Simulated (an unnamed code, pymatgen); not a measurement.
# From a powder pattern to the unit cell

A single-phase powder gives the lines below with Co Kα (mean) X-rays, λ = 1.79026 Å. It contains Cu and Ca. Its calculated density is 6.10 g/cm³.

The pattern is calculated, not measured: kinematic powder X-ray diffraction, neutral independent atoms without anomalous dispersion, Lorentz-polarisation factor of an unpolarised beam without monochromator (pymatgen; isotropic B of 0.33 Å² (Cu) and 0.53 Å² (Ca)). Listed are lines of intensity 0.1 or more between 10° and 80°.

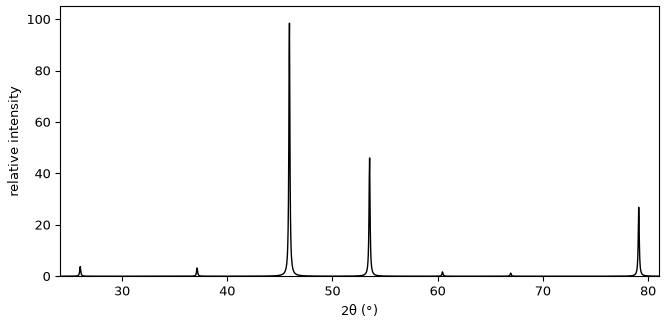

```csv
2θ (°),I
26.026,3.7
37.137,3.3
45.910,100.0
53.531,46.5
60.464,1.7
66.948,1.2
79.119,27.0
```

Find the lattice, the cell and the symmetry.

Take 1/d² = (2 sin θ/λ)² for each line. The values are whole multiples N of one number, 0.063278 Å⁻², so the metric is cubic with N = h² + k² + l².

```
2θ (°)  1/d² (Å⁻²)  N  hkl  a = d√N (Å)
26.026     0.06328  1  100       3.9753
37.137     0.12655  2  110       3.9754
45.910     0.18983  3  111       3.9753
53.531     0.25311  4  200       3.9754
60.464     0.31640  5  210       3.9753
66.948     0.37967  6  211       3.9753
79.119     0.50622  8  220       3.9753
```

Cell: a = 3.9753 Å; volume 62.8 Å³.

In the true structure no condition holds for general hkl: the lattice is primitive. The space group sets no further condition on zones or rows. Absences alone leave P23, Pm-3, P432, P-43m and Pm-3m; intensities must choose among them.

The cell's mass is ρV/1.6605 = 231 u, which 1 × CaCu3 (230.72 u each) matches.

The structure behind the pattern is CaCu3 in Pm-3m (no. 221):

| site | atom | x | y | z |
| --- | --- | --- | --- | --- |
| 3c | Cu | 1/2 | 1/2 | 0 |
| 1a | Ca | 0 | 0 | 0 |

The structure is made up (other elements in a known structure type) and was relaxed with DFT (PBEsol) in that symmetry; it need not be stable.

Wall times of the underlying runs (CaCu3), all on 4 threads of Arm Neoverse V2, shared host:

| program | run | level | atoms | k-mesh | cutoff | wall time |
| --- | --- | --- | --- | --- | --- | --- |
| pymatgen | X-ray powder pattern | – | – | – | – | 1.1 s |
| unnamed code | cell relaxation | PBEsol, spin-polarised | 4 | 7×7×7 | 420 eV | 7.8 s |

[Logs are printed without paths, hosts, clocks, repeated set-up lines and the standing remarks that a program may print on its own settings, such as how far it seeks lower states.]

[A formula made up here can match a known compound.]
